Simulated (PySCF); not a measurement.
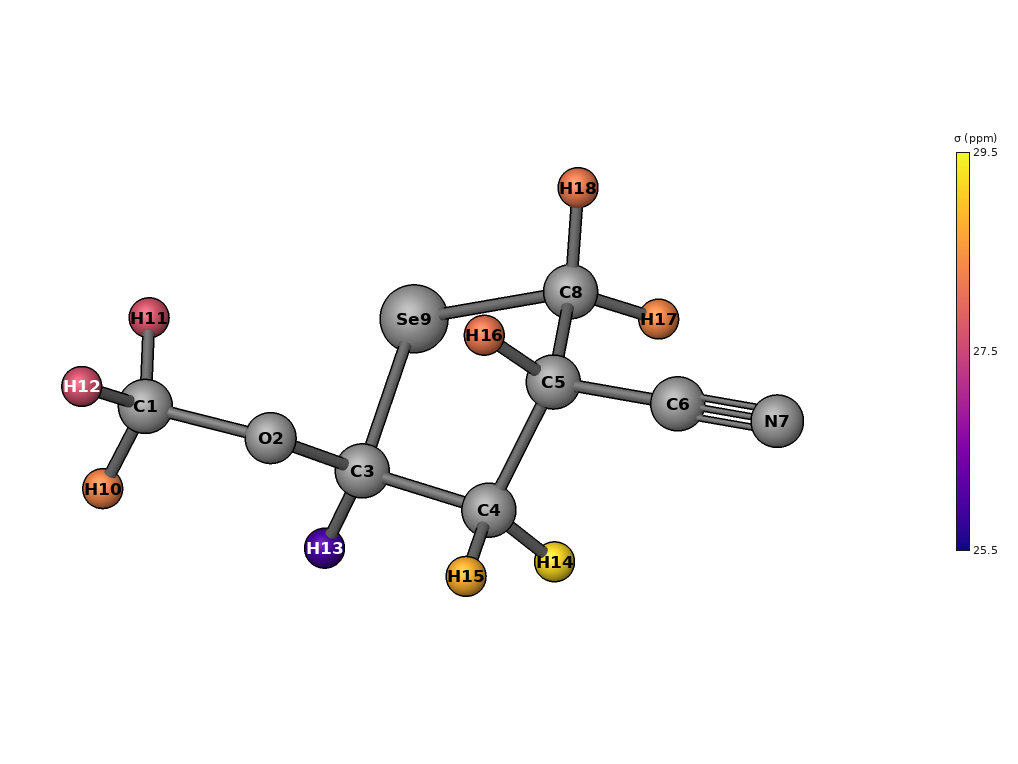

Atoms are coloured by their isotropic NMR shieldings (H only, the others grey). Computed geometry: PBE0-D3(BJ)/def2-SVP optimisation. No frequency run is at hand to confirm it as a minimum. Level of theory: GIAO PBE0/pcSseg-1 NMR shielding, non-relativistic, IEF-PCM acetone (PySCF 2.14.0).

List the isotropic NMR shieldings of the H atoms.

```json
{"atom": "H10", "σ (ppm)": "28.34"}
{"atom": "H11", "σ (ppm)": "27.72"}
{"atom": "H12", "σ (ppm)": "27.66"}
{"atom": "H13", "σ (ppm)": "25.97"}
{"atom": "H14", "σ (ppm)": "29.20"}
{"atom": "H15", "σ (ppm)": "28.80"}
{"atom": "H16", "σ (ppm)": "28.16"}
{"atom": "H17", "σ (ppm)": "28.35"}
{"atom": "H18", "σ (ppm)": "28.21"}
```

Run time: the PBE0/pcSseg-1 NMR shielding run behind this (18 atoms in its input) took 2.2 min of wall time on one thread (processor not recorded).
